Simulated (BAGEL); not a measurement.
**ROHF/aug-cc-pVDZ (density fitting with qzvpp-jkfit) run of CH5BS+ (SMILES B[S+]C)**

Aim: the vertical doublet–quartet gap of CH5BS+ at ROHF/aug-cc-pVDZ (density fitting with qzvpp-jkfit), from 2 runs. 

Program for the calculation: BAGEL 1.2.2.

5 further runs of the same task are left out: 3 that didn't finish, 2 set aside as unsound or not needed.

### 1 The structure to begin with

CH5BS+: 8 atoms, total charge +1, spin state doublet. As SMILES, `B[S+]C`. Geometry: relaxed at GFN2-xTB.

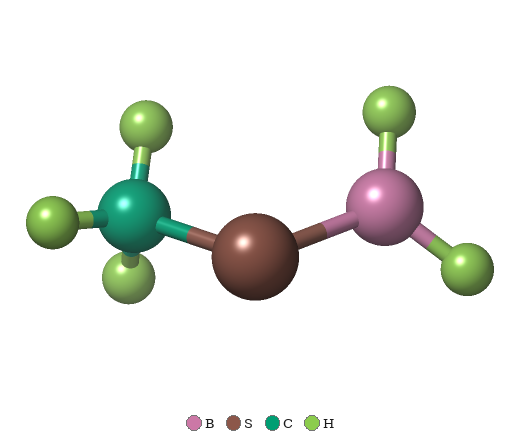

The structure, seen from a chosen angle (boron pink, sulfur brown, carbon teal, hydrogen green).

### 2 The energy at ROHF/aug-cc-pVDZ (density fitting with qzvpp-jkfit)

File calc.json:

```json
{ "bagel" : [

{
  "title" : "molecule",
  "basis" : "aug-cc-pvdz.json",
  "df_basis" : "qzvpp-jkfit",
  "angstrom" : true,
  "geometry" : [
    { "atom" : "B", "xyz" : [      -0.979500,       0.821120,      -0.940280 ] },
    { "atom" : "S", "xyz" : [       0.467310,      -0.214660,      -1.008690 ] },
    { "atom" : "C", "xyz" : [       0.801370,      -0.657040,       0.702660 ] },
    { "atom" : "H", "xyz" : [      -1.825100,       0.655130,      -1.728490 ] },
    { "atom" : "H", "xyz" : [      -1.063330,       1.684820,      -0.160770 ] },
    { "atom" : "H", "xyz" : [       0.687880,       0.204010,       1.358430 ] },
    { "atom" : "H", "xyz" : [       1.809980,      -1.063270,       0.751650 ] },
    { "atom" : "H", "xyz" : [       0.101390,      -1.430120,       1.025490 ] }
  ]
},

{ "title" : "rohf", "charge" : 1, "nopen" : 1 },

{ "title" : "print", "file" : "orbitals.molden", "orbitals" : true }

]}
```

The basis set aug-cc-pVDZ is read from a file made from the Basis Set Exchange's data (not shown).

Started as:

```console
$ BAGEL_NUM_THREADS=1 BAGEL calc.json > calc.out
```

Standard output:

```text
* using 1 threads per process

  ===============================================================
  ===============================================================

  *** Geometry ***

  { "atom" : "B", "xyz" : [     -1.850987,      1.551692,     -1.776872 ] },
  { "atom" : "S", "xyz" : [      0.883088,     -0.405649,     -1.906148 ] },
  { "atom" : "C", "xyz" : [      1.514370,     -1.241626,      1.327835 ] },
  { "atom" : "H", "xyz" : [     -3.448939,      1.238016,     -3.266373 ] },
  { "atom" : "H", "xyz" : [     -2.009402,      3.183848,     -0.303811 ] },
  { "atom" : "H", "xyz" : [      1.299905,      0.385523,      2.567061 ] },
  { "atom" : "H", "xyz" : [      3.420366,     -2.009289,      1.420413 ] },
  { "atom" : "H", "xyz" : [      0.191599,     -2.702535,      1.937895 ] },

  Number of auxiliary basis functions:      368

  Since a DF basis is specified, we compute 2- and 3-index integrals:
    o Being stored without compression. Storage requirement is 0.041 GB

  Number of basis functions:      118
  Number of electrons      :       32

    * METHOD: MOLECULE                             0.14

  *** Open-shell HF ***

  === Nuclear Repulsion ===
    94.3873949232

      * DIIS with orbital gradients will be used.

  === ROHF iteration (aug-cc-pvdz.json) ===
      0       -462.52737251          0.02547723           0.12
      1       -462.65711698          0.01140846           0.13
      2       -462.67915975          0.00478661           0.13
      3       -462.68463270          0.00167438           0.09
      4       -462.68626680          0.00055556           0.11
      5       -462.68656970          0.00021509           0.14
      6       -462.68662961          0.00006561           0.10
      7       -462.68665288          0.00004659           0.09
      8       -462.68665966          0.00003147           0.09
      9       -462.68666283          0.00001719           0.09
     10       -462.68666344          0.00000791           0.09
     11       -462.68666265          0.00000416           0.11
     12       -462.68666255          0.00000195           0.12
     13       -462.68666235          0.00000081           0.09
     14       -462.68666228          0.00000029           0.08
     15       -462.68666224          0.00000015           0.09
     16       -462.68666224          0.00000011           0.10
     17       -462.68666224          0.00000007           0.09
     18       -462.68666224          0.00000004           0.09
     19       -462.68666224          0.00000002           0.11
     20       -462.68666224          0.00000001           0.09
     21       -462.68666224          0.00000001           0.09
    * SCF iteration converged.

    * S^2 (ROHF) is 0.7500

    * Permanent dipole moment:
           (    0.126501,     0.006862,    -0.339954) a.u.

    * METHOD: ROHF                                 2.39

    * METHOD: PRINT                                0.02

  ===============================================================
```

It took 3 s on 1 thread of Intel Xeon 6975P-C (Granite Rapids), shared host; peak memory 0.12 GiB.

### 3 The quartet

File hf.json:

```json
{ "bagel" : [

{
  "title" : "molecule",
  "basis" : "aug-cc-pvdz.json",
  "df_basis" : "qzvpp-jkfit",
  "angstrom" : true,
  "geometry" : [
    { "atom" : "B", "xyz" : [      -0.979500,       0.821120,      -0.940280 ] },
    { "atom" : "S", "xyz" : [       0.467310,      -0.214660,      -1.008690 ] },
    { "atom" : "C", "xyz" : [       0.801370,      -0.657040,       0.702660 ] },
    { "atom" : "H", "xyz" : [      -1.825100,       0.655130,      -1.728490 ] },
    { "atom" : "H", "xyz" : [      -1.063330,       1.684820,      -0.160770 ] },
    { "atom" : "H", "xyz" : [       0.687880,       0.204010,       1.358430 ] },
    { "atom" : "H", "xyz" : [       1.809980,      -1.063270,       0.751650 ] },
    { "atom" : "H", "xyz" : [       0.101390,      -1.430120,       1.025490 ] }
  ]
},

{ "title" : "rohf", "charge" : 1, "nopen" : 3 },

{ "title" : "print", "file" : "orbitals.molden", "orbitals" : true }

]}
```

The basis set aug-cc-pVDZ is read from a file made from the Basis Set Exchange's data (not shown).

Started as:

```console
$ BAGEL_NUM_THREADS=1 BAGEL hf.json > hf.out
```

Standard output:

```text
* using 1 threads per process

  ===============================================================
  ===============================================================

  *** Geometry ***

  { "atom" : "B", "xyz" : [     -1.850987,      1.551692,     -1.776872 ] },
  { "atom" : "S", "xyz" : [      0.883088,     -0.405649,     -1.906148 ] },
  { "atom" : "C", "xyz" : [      1.514370,     -1.241626,      1.327835 ] },
  { "atom" : "H", "xyz" : [     -3.448939,      1.238016,     -3.266373 ] },
  { "atom" : "H", "xyz" : [     -2.009402,      3.183848,     -0.303811 ] },
  { "atom" : "H", "xyz" : [      1.299905,      0.385523,      2.567061 ] },
  { "atom" : "H", "xyz" : [      3.420366,     -2.009289,      1.420413 ] },
  { "atom" : "H", "xyz" : [      0.191599,     -2.702535,      1.937895 ] },

  Number of auxiliary basis functions:      368

  Since a DF basis is specified, we compute 2- and 3-index integrals:
    o Being stored without compression. Storage requirement is 0.041 GB

  Number of basis functions:      118
  Number of electrons      :       32

    * METHOD: MOLECULE                             0.15

  *** Open-shell HF ***

  === Nuclear Repulsion ===
    94.3873949232

      * DIIS with orbital gradients will be used.

  === ROHF iteration (aug-cc-pvdz.json) ===
      0       -462.24254996          0.02980096           0.11
      1       -462.41018633          0.01537054           0.11
      2       -462.45097909          0.00795474           0.12
      3       -462.46603211          0.00203898           0.12
      4       -462.46918184          0.00080362           0.12
      5       -462.46994316          0.00035632           0.14
      6       -462.47011523          0.00017680           0.11
      7       -462.47017215          0.00011701           0.11
      8       -462.47019738          0.00009128           0.11
      9       -462.47022756          0.00008258           0.11
     10       -462.47023968          0.00006965           0.12
     11       -462.47023708          0.00004271           0.11
     12       -462.47031149          0.00002525           0.10
     13       -462.47031317          0.00001261           0.09
     14       -462.47032042          0.00000664           0.09
     15       -462.47034259          0.00000327           0.11
     16       -462.47033513          0.00000137           0.12
     17       -462.47033642          0.00000079           0.12
     18       -462.47033629          0.00000039           0.12
     19       -462.47033650          0.00000020           0.12
     20       -462.47033668          0.00000011           0.12
     21       -462.47033670          0.00000006           0.11
     22       -462.47033671          0.00000003           0.12
     23       -462.47033671          0.00000002           0.12
     24       -462.47033670          0.00000001           0.13
     25       -462.47033670          0.00000001           0.12
    * SCF iteration converged.

    * S^2 (ROHF) is 3.7500

    * Permanent dipole moment:
           (   -0.930342,     0.595690,    -0.408067) a.u.

    * METHOD: ROHF                                 3.14

    * METHOD: PRINT                                0.02

  ===============================================================
```

It took 3.9 s on 1 thread of Intel Xeon 6975P-C (Granite Rapids), shared host; peak memory 0.12 GiB.

### 4 Results

At ROHF/aug-cc-pVDZ (density fitting with qzvpp-jkfit):

| quantity | value |
| --- | --- |
| doublet: total energy | -462.68666 Eh |
| doublet: ⟨S²⟩ | 0.750 |
| quartet: total energy | -462.47034 Eh |
| quartet: ⟨S²⟩ | 3.750 |
| vertical energy of the quartet above the doublet | 5.887 eV |

In words: At this shape the quartet lies 5.89 eV (568 kJ/mol) above the doublet.
